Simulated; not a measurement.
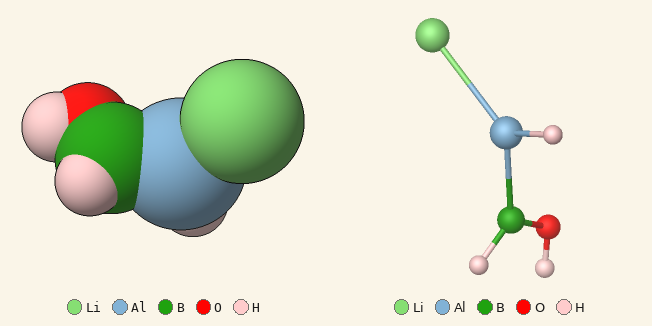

The picture comes from a calculation with the program.

Two views of one molecule.

Question: What is the molecular formula?

Answer: AlBH₃LiO, 7 atoms: 1 aluminium, 1 boron, 3 hydrogen, 1 lithium and 1 oxygen.

Question: Count the bonded pairs by element.

Answer: 1 Al–Li, 1 Al–B, 1 B–O, 1 Al–H, 1 B–H, 1 O–H.

Question: What is the point group of this geometry?

Answer: C1.

Question: Name functional groups in it.

Answer: Among them: B–H bond.

The PBE0-D4/def2-TZVP relaxation behind this (7 atoms in its input) needed 33 s of wall time on 2 threads of Arm Neoverse V2. The host was shared, and the program was a development build.
